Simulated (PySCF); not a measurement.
```xyz
16

Si   -1.1917    1.5246    0.4834
N    -0.7073   -0.0236   -0.1963
Si   -1.4111   -1.4578    0.5337
Si    0.6432   -0.1291   -1.2630
C     2.2770    0.0146   -0.2426
Cl    2.3485    1.5983    0.5506
Cl    2.3193   -1.2672    0.9824
H    -0.7011    2.5609   -0.4192
H    -0.6475    1.6690    1.8336
H    -2.6543    1.5097    0.5262
H    -0.9116   -1.6282    1.8986
H    -1.0448   -2.5877   -0.3155
H    -2.8587   -1.2479    0.5430
H     0.6862   -1.4382   -1.9057
H     0.6541    0.9938   -2.1964
H     3.1923   -0.0821   -0.8242
```

Geometry: GFN2-xTB.

Level of theory: PySCF 2.14.0, CAM-B3LYP/def2-SVPD, SCF density, gas phase.

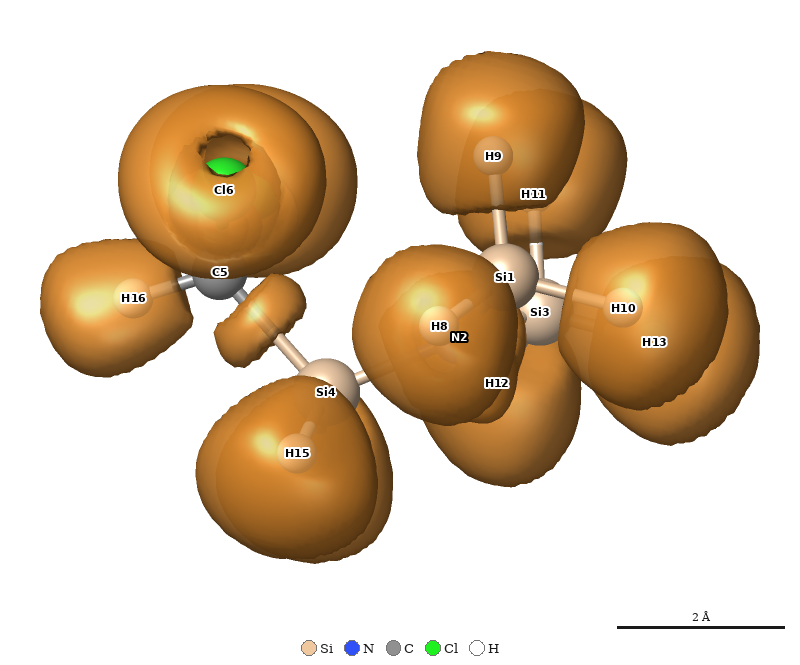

CH9Cl2NSi3. Isosurface of the ELF at 0.8 (orange), seen from one side. Core shells and regions of very low density are left out.

> Where are the electrons localised?

The surface consists of two regions between bonded C–Cl atoms (shared pairs), one region between bonded C–Si atoms (shared pairs), nine regions around hydrogen nuclei, one region on N in which the atom's valence shell and bonds are merged and two rings or bowls of non-bonding electrons around Cl. Along the contacts the grid gives the following. Si–N (1.72 Å): the ELF peaks at about 0.90 between the atoms (a shared but strongly polarised pair). C–Cl (1.77 Å): the ELF peaks at about 0.90 between the atoms, as expected for a covalent bond.

Timing: the TDDFT CAM-B3LYP/def2-SVPD run behind this (16 atoms in its input) took 2.4 min of wall time on one thread of Arm Neoverse N1, with a peak memory of 1.1 GiB. The host was shared with other jobs.
